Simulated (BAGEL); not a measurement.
**C3H7O+ (SMILES CC(C)=[OH+]) at HF/6-31G(d) (density fitting with qzvpp-jkfit, spherical functions)**

Aim: the vertical singlet–triplet gap of C3H7O+ at HF/6-31G* (density fitting with qzvpp-jkfit, spherical functions), from 2 runs. 

Program for the calculation: BAGEL 1.2.2.

1 further run of the same task is left out (set aside as unsound or not needed).

## 1. The system as given

The species is C3H7O+ (11 atoms), meant as a singlet with charge +1. As SMILES, `CC(C)=[OH+]`. The shape is that of a GFN2-xTB optimisation.

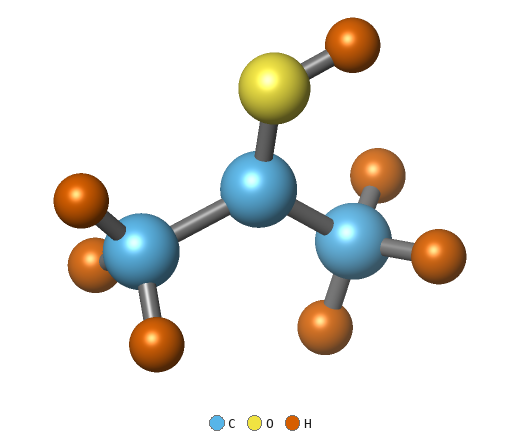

Viewed from a chosen angle; carbon blue, oxygen yellow, hydrogen orange.

## 2. The energy at HF/6-31G(d) (density fitting with qzvpp-jkfit, spherical functions)

Contents of job.json:

```json
{ "bagel" : [

{
  "title" : "molecule",
  "basis" : "6-31gs.json",
  "df_basis" : "qzvpp-jkfit",
  "angstrom" : true,
  "geometry" : [
    { "atom" : "C", "xyz" : [      -0.399350,       1.159620,      -0.667210 ] },
    { "atom" : "C", "xyz" : [      -0.159140,      -0.213250,      -0.242280 ] },
    { "atom" : "C", "xyz" : [       0.605490,      -0.507090,       0.970250 ] },
    { "atom" : "O", "xyz" : [      -0.643210,      -1.133090,      -0.971570 ] },
    { "atom" : "H", "xyz" : [      -0.984190,       1.202750,      -1.583550 ] },
    { "atom" : "H", "xyz" : [      -0.906210,       1.714010,       0.127360 ] },
    { "atom" : "H", "xyz" : [       0.552830,       1.679180,      -0.806410 ] },
    { "atom" : "H", "xyz" : [       0.941840,       0.391170,       1.479810 ] },
    { "atom" : "H", "xyz" : [       1.476280,      -1.125630,       0.731000 ] },
    { "atom" : "H", "xyz" : [       0.007680,      -1.106400,       1.663970 ] },
    { "atom" : "H", "xyz" : [      -0.492040,      -2.061260,      -0.701370 ] }
  ]
},

{
  "title" : "hf",
  "charge" : 1
},

{
  "title" : "print",
  "file" : "orbitals.molden",
  "orbitals" : true
}

]}
```

The basis set 6-31G* is read from a file made from the Basis Set Exchange's data (not shown).

Started as:

```sh
$ BAGEL_NUM_THREADS=1 BAGEL job.json > job.out
```

Standard output:

```text
* using 1 threads per process

  ===============================================================
  ===============================================================

  *** Geometry ***

  { "atom" : "C", "xyz" : [     -0.754662,      2.191364,     -1.260844 ] },
  { "atom" : "C", "xyz" : [     -0.300731,     -0.402984,     -0.457843 ] },
  { "atom" : "C", "xyz" : [      1.144210,     -0.958261,      1.833507 ] },
  { "atom" : "O", "xyz" : [     -1.215491,     -2.141230,     -1.836001 ] },
  { "atom" : "H", "xyz" : [     -1.859850,      2.272868,     -2.992476 ] },
  { "atom" : "H", "xyz" : [     -1.712489,      3.239009,      0.240676 ] },
  { "atom" : "H", "xyz" : [      1.044697,      3.173190,     -1.523894 ] },
  { "atom" : "H", "xyz" : [      1.779820,      0.739204,      2.796436 ] },
  { "atom" : "H", "xyz" : [      2.789765,     -2.127132,      1.381390 ] },
  { "atom" : "H", "xyz" : [      0.014513,     -2.090793,      3.144448 ] },
  { "atom" : "H", "xyz" : [     -0.929821,     -3.895217,     -1.325397 ] },

  Number of auxiliary basis functions:      428

  Since a DF basis is specified, we compute 2- and 3-index integrals:
    o Being stored without compression. Storage requirement is 0.017 GB

  Number of basis functions:       70
  Number of electrons      :       33

    * METHOD: MOLECULE                             0.47

  *** RHF ***

  === Nuclear Repulsion ===
   129.2027827228

      * DIIS with orbital gradients will be used.

  === RHF iteration (6-31gs.json) ===
      0       -192.13902035          0.01912328           0.07
      1       -192.25044575          0.01059964           0.07
      2       -192.28143400          0.00236739           0.07
      3       -192.28377914          0.00054760           0.06
      4       -192.28391853          0.00013728           0.06
      5       -192.28393163          0.00003057           0.07
      6       -192.28393221          0.00000789           0.07
      7       -192.28393224          0.00000259           0.06
      8       -192.28393225          0.00000083           0.07
      9       -192.28393225          0.00000049           0.06
     10       -192.28393225          0.00000014           0.06
     11       -192.28393225          0.00000006           0.07
     12       -192.28393225          0.00000001           0.06
     13       -192.28393225          0.00000000           0.06
    * SCF iteration converged.

    * Permanent dipole moment:
           (   -0.305745,     0.430109,    -0.492704) a.u.

    * METHOD: HF                                   1.19

    * METHOD: PRINT                                0.02

  ===============================================================
```

It took 2.3 s on 1 thread of Intel Xeon at 2.50GHz (Skylake/Cascade Lake), shared host; peak memory 0.087 GiB.

## 3. The triplet, same level

Contents of hf.json:

```json
{ "bagel": [

{
  "title": "molecule",
  "basis": "6-31gs.json",
  "df_basis": "qzvpp-jkfit",
  "angstrom": true,
  "geometry": [
    { "atom": "C", "xyz": [   -0.399350,    1.159620,   -0.667210 ] },
    { "atom": "C", "xyz": [   -0.159140,   -0.213250,   -0.242280 ] },
    { "atom": "C", "xyz": [    0.605490,   -0.507090,    0.970250 ] },
    { "atom": "O", "xyz": [   -0.643210,   -1.133090,   -0.971570 ] },
    { "atom": "H", "xyz": [   -0.984190,    1.202750,   -1.583550 ] },
    { "atom": "H", "xyz": [   -0.906210,    1.714010,    0.127360 ] },
    { "atom": "H", "xyz": [    0.552830,    1.679180,   -0.806410 ] },
    { "atom": "H", "xyz": [    0.941840,    0.391170,    1.479810 ] },
    { "atom": "H", "xyz": [    1.476280,   -1.125630,    0.731000 ] },
    { "atom": "H", "xyz": [    0.007680,   -1.106400,    1.663970 ] },
    { "atom": "H", "xyz": [   -0.492040,   -2.061260,   -0.701370 ] }
  ]
},
{ "title": "uhf", "charge": 1, "nopen": 2 },
{ "title": "print", "file": "orbitals.molden", "orbitals": true }

]}
```

The basis set 6-31G* is read from a file made from the Basis Set Exchange's data (not shown).

Started as:

```sh
$ BAGEL_NUM_THREADS=1 BAGEL hf.json > hf.out
```

Standard output:

```text
* using 1 threads per process

  ===============================================================
  ===============================================================

  *** Geometry ***

  { "atom" : "C", "xyz" : [     -0.754662,      2.191364,     -1.260844 ] },
  { "atom" : "C", "xyz" : [     -0.300731,     -0.402984,     -0.457843 ] },
  { "atom" : "C", "xyz" : [      1.144210,     -0.958261,      1.833507 ] },
  { "atom" : "O", "xyz" : [     -1.215491,     -2.141230,     -1.836001 ] },
  { "atom" : "H", "xyz" : [     -1.859850,      2.272868,     -2.992476 ] },
  { "atom" : "H", "xyz" : [     -1.712489,      3.239009,      0.240676 ] },
  { "atom" : "H", "xyz" : [      1.044697,      3.173190,     -1.523894 ] },
  { "atom" : "H", "xyz" : [      1.779820,      0.739204,      2.796436 ] },
  { "atom" : "H", "xyz" : [      2.789765,     -2.127132,      1.381390 ] },
  { "atom" : "H", "xyz" : [      0.014513,     -2.090793,      3.144448 ] },
  { "atom" : "H", "xyz" : [     -0.929821,     -3.895217,     -1.325397 ] },

  Number of auxiliary basis functions:      428

  Since a DF basis is specified, we compute 2- and 3-index integrals:
    o Being stored without compression. Storage requirement is 0.017 GB

  Number of basis functions:       70
  Number of electrons      :       33

    * METHOD: MOLECULE                             0.45

  *** Open-shell HF ***

  === Nuclear Repulsion ===
   129.2027827228

      * DIIS with orbital gradients will be used.

  === UHF iteration (6-31gs.json) ===
      0       -191.90349813          0.03519067           0.17
      1       -192.01020103          0.02119206           0.16
      2       -192.03438514          0.01418411           0.15
      3       -192.05189111          0.00178712           0.19
      4       -192.05349213          0.00085546           0.17
      5       -192.05410100          0.00059233           0.13
      6       -192.05457675          0.00035020           0.18
      7       -192.05474222          0.00027423           0.15
      8       -192.05490880          0.00017022           0.15
      9       -192.05497066          0.00015301           0.16
     10       -192.05503292          0.00010241           0.13
     11       -192.05507533          0.00007082           0.14
     12       -192.05508861          0.00005303           0.17
     13       -192.05509878          0.00003281           0.18
     14       -192.05510066          0.00002050           0.16
     15       -192.05510158          0.00001270           0.15
     16       -192.05510176          0.00000945           0.14
     17       -192.05510198          0.00000634           0.16
     18       -192.05510207          0.00000541           0.15
     19       -192.05510219          0.00000396           0.15
     20       -192.05510229          0.00000224           0.15
     21       -192.05510231          0.00000145           0.15
     22       -192.05510233          0.00000066           0.17
     23       -192.05510233          0.00000044           0.15
     24       -192.05510233          0.00000023           0.14
     25       -192.05510233          0.00000017           0.11
     26       -192.05510233          0.00000008           0.13
     27       -192.05510233          0.00000004           0.15
     28       -192.05510233          0.00000003           0.15
     29       -192.05510233          0.00000002           0.17
     30       -192.05510233          0.00000001           0.17
     31       -192.05510233          0.00000001           0.16
     32       -192.05510233          0.00000001           0.14
    * SCF iteration converged.

    * S^2 (UHF) is 2.0166

    * Permanent dipole moment:
           (   -0.331946,     0.407626,    -0.535153) a.u.

    * METHOD: UHF                                  5.34

    * METHOD: PRINT                                0.01

  ===============================================================
```

It took 6.3 s on 1 thread of Intel Xeon at 2.50GHz (Skylake/Cascade Lake), shared host; peak memory 0.087 GiB.

## 4. Results

Level: HF/6-31G* (density fitting with qzvpp-jkfit, spherical functions).

```
                                        quantity          value
                           singlet: total energy  -192.28393 Eh
                            singlet: HOMO energy      -20.28 eV
                            singlet: LUMO energy       -3.49 eV
                          singlet: HOMO–LUMO gap       16.79 eV
                           triplet: total energy  -192.05510 Eh
                                   triplet: ⟨S²⟩          2.017
vertical energy of the triplet above the singlet       6.227 eV
```

What this shows: At this shape the triplet lies 6.23 eV (601 kJ/mol) above the singlet.
